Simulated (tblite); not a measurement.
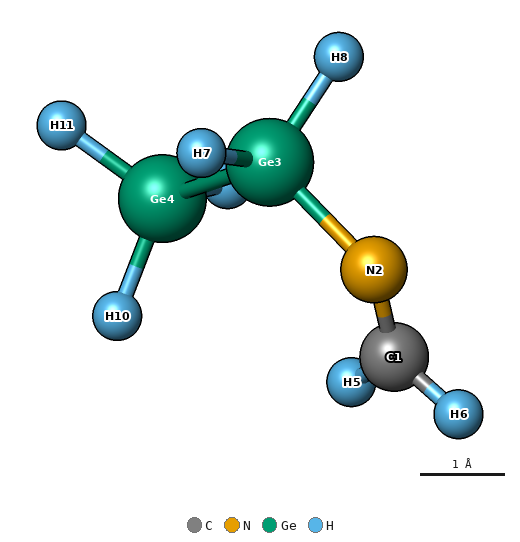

The structure (ball-and-stick view, seen at a tilt; atoms are numbered from 1 in the order of the input). Sticks mark near contacts. Bond lengths as drawn: C–H 1.09 to 1.10 Å, C–N 1.25 Å, Ge–Ge 2.40 Å, Ge–H 1.50 to 1.51 Å and Ge–N 1.84 Å.

# CH7Ge2N: single-point calculation

- system: CH7Ge2N
- method: GFN1-xTB, R-SCC, GBe solvent (tblite 0.8.0)

The geometry comes from this level: GFN2-xTB.

**Input (calc.py)**
```python
"""GFN1-xTB single point"""
import json
import numpy as np
from tblite.interface import Calculator

symbols = ["C", "N", "Ge", "Ge", "H", "H", "H", "H", "H", "H", "H"]
numbers = np.array([6, 7, 32, 32, 1, 1, 1, 1, 1, 1, 1])
positions = np.array([  # bohr
    [0.127216, 3.867759, 1.237790],
    [1.279099, 2.132480, 2.351178],
    [1.285505, -1.226980, 1.471813],
    [-1.132626, -2.277347, -2.217442],
    [-1.051973, 3.617427, -0.454082],
    [0.267396, 5.792615, 1.946191],
    [4.062004, -1.824814, 1.275490],
    [0.394896, -2.503264, 3.856024],
    [-3.940344, -2.175207, -1.811000],
    [-0.665165, -0.539233, -4.416347],
    [-0.626010, -4.863456, -3.239595],
])

tb = Calculator("GFN1-xTB", numbers, positions, charge=0, uhf=0)
tb.add("gbe-solvation", 4, "p16")
wfn = tb.singlepoint()

print(f"total energy: {wfn.get('energy') * 627.5095:.8f} kcal/mol")
eps = np.atleast_2d(wfn.get("orbital-energies")) * 27.211386
occ = np.atleast_2d(wfn.get("orbital-occupations"))
filled = occ.sum(axis=0) if eps.shape[0] == 1 else occ[0]
homo = np.nonzero(filled > 0.5)[0].max()
print("  MO   occupation   energy/eV")
for i in range(max(0, homo - 4), min(eps.shape[1], homo + 5)):
    print(f"{i + 1:4d} {filled[i]:10.4f} {eps[0, i]:12.4f}")
mu = wfn.get("dipole") * 2.541746
print(f"dipole: {np.linalg.norm(mu):.4f} D, components " + " ".join(f"{c:.4f}" for c in mu))
q = wfn.get("charges")
print("Charges:", " ".join(f"{s}{i + 1}={c:+.4f}" for i, (s, c) in enumerate(zip(symbols, q))))
out = {k: np.asarray(wfn.get(k)).tolist() for k in ("energy", "gradient", "charges", "dipole", "orbital-energies", "orbital-occupations")}
out.update(symbols=symbols, positions=(positions * 0.529177210903).tolist())
json.dump(out, open("results.json", "w"))
```

Machine: 1 thread of Intel Xeon (Granite Rapids), 16 GiB of memory available, shared host.

Launched with:
```bash
python calc.py
```

**What the program printed**
```
------------------------------------------------------------
  cycle        total energy    energy error   density error
------------------------------------------------------------
      1     -12.00768572051  -1.2130754E+01   4.6959395E-01
      2     -12.28199808217  -2.7431236E-01   2.5919077E-01
      3     -12.33060627522  -4.8608193E-02   1.6226472E-01
      4     -12.28315811551   4.7448160E-02   1.0324395E-01
      5     -12.36424641950  -8.1088304E-02   2.6526476E-02
      6     -12.37035655782  -6.1101383E-03   6.0772345E-03
      7     -12.37041780885  -6.1251034E-05   2.9685317E-03
      8     -12.37042635562  -8.5467655E-06   6.2076285E-04
      9     -12.37042669090  -3.3528420E-07   2.0951641E-04
     10     -12.37042678373  -9.2822164E-08   6.6043055E-05
     11     -12.37042679735  -1.3623248E-08   1.3353125E-05
------------------------------------------------------------

 total:                                   0.005 sec
total energy: -7762.56033439 kcal/mol
  MO   occupation   energy/eV
   8     2.0000     -13.3250
   9     2.0000     -13.3016
  10     2.0000     -12.9861
  11     2.0000     -12.2485
  12     2.0000     -11.0993
  13     0.0000      -7.7075
  14     0.0000      -7.5099
  15     0.0000      -7.3276
  16     0.0000      -6.6518
dipole: 1.6392 D, components -0.9178 0.9360 -0.9841
Charges: C1=+0.1867 N2=-0.3520 Ge3=+0.2076 Ge4=+0.0270 H5=+0.0220 H6=+0.0327 H7=-0.0216 H8=-0.0215 H9=-0.0253 H10=-0.0265 H11=-0.0292
```

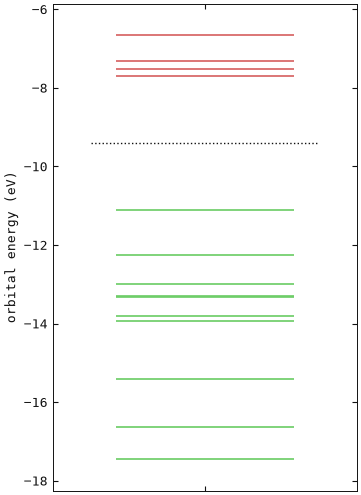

Orbital energies near the frontier; the dotted line parts filled from empty levels, and levels within 0.02 eV of each other stand side by side. Highest filled −11.10 eV, lowest empty −7.71 eV, 3.39 eV apart.

**Results in brief**

- outcome: converged
- total energy: −12.370427 hartree
- basis functions: 40
- largest force: 0.881 eV/Å
- HOMO: −11.10 eV
- LUMO: −7.71 eV
- dipole moment: 1.64 D
- peak memory: 0.066 GiB

**Remarks**

Settings chosen away from the usual ones: epsilon.

Timing: the tblite run behind this (11 atoms in its input) took 0.1 s on one thread of Intel Xeon 6975P-C (Granite Rapids). The machine was shared with other jobs, which can slow a run.
